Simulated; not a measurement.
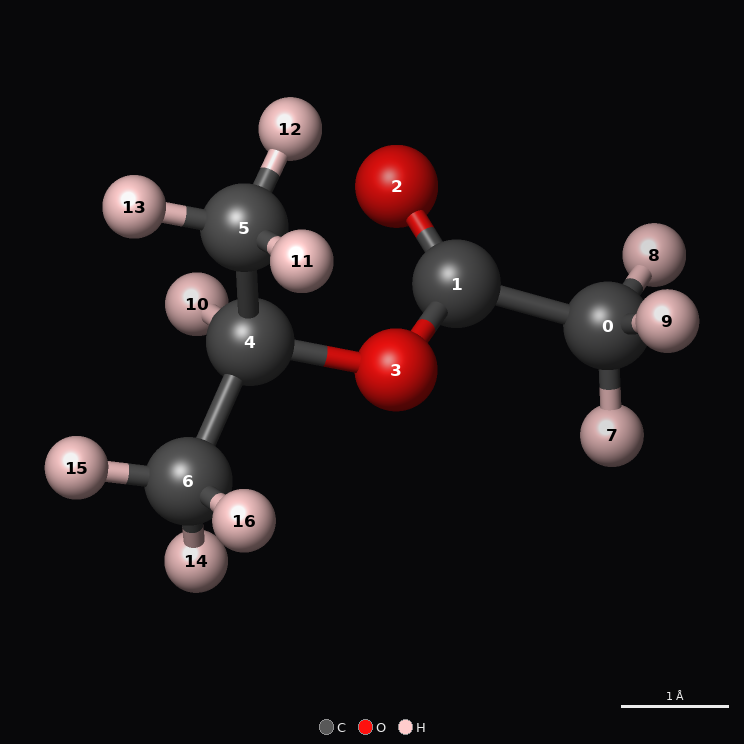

The structure as it stands in the input. Atoms are numbered from 0, in the order of the input.

Input:

```yaml
crystal:
  periodic: [false, false, false]
  atoms:
    - {symbol: C, position_ang: [2.254746, 0.222273, 1.605331]}
    - {symbol: C, position_ang: [1.368214, -0.424113, 0.584391]}
    - {symbol: O, position_ang: [1.671705, -1.368115, -0.095664]}
    - {symbol: O, position_ang: [0.179632, 0.189915, 0.528726]}
    - {symbol: C, position_ang: [-0.780204, -0.321281, -0.419232]}
    - {symbol: C, position_ang: [-0.507226, 0.269201, -1.784783]}
    - {symbol: C, position_ang: [-2.142284, 0.037817, 0.123576]}
    - {symbol: H, position_ang: [1.777189, 0.189697, 2.586324]}
    - {symbol: H, position_ang: [3.210577, -0.294394, 1.637358]}
    - {symbol: H, position_ang: [2.405362, 1.273441, 1.352322]}
    - {symbol: H, position_ang: [-0.654942, -1.406103, -0.458692]}
    - {symbol: H, position_ang: [-0.579171, 1.359207, -1.750545]}
    - {symbol: H, position_ang: [0.486321, -0.012014, -2.135171]}
    - {symbol: H, position_ang: [-1.240055, -0.100432, -2.505513]}
    - {symbol: H, position_ang: [-2.292733, -0.393194, 1.114763]}
    - {symbol: H, position_ang: [-2.920573, -0.344448, -0.540024]}
    - {symbol: H, position_ang: [-2.255557, 1.122044, 0.196932]}
basis:
  gaussian: {orbitals: "6-31G*"}
hamiltonian: {xc: {name: r2SCAN}}
correlation: {method: rpa}
md: {timestep: 0.5 fs, n_steps: 50, ensemble: nvt_nose_hoover, temperature: 300, initial_velocities: maxwell_boltzmann, seed: 652}
```

It was started with:

```sh
dft run in.yaml --threads 2 --pin off --events-out ev --progress --plain --max-ram 20480MiB --backend cpu
```

Output:

```
Error: forces are implemented only for Hartree–Fock and Kohn–Sham states of molecules, for MP2, coupled cluster and FCI on these and for active spaces without a correction or with SC-NEVPT2: ask for no forces
```

The input was rejected before any iteration.

Run time: the run behind this (17 atoms in its input) lasted 0.05 s of wall time on 2 threads of AMD EPYC 7R13. The host was shared, and the program was a development build.
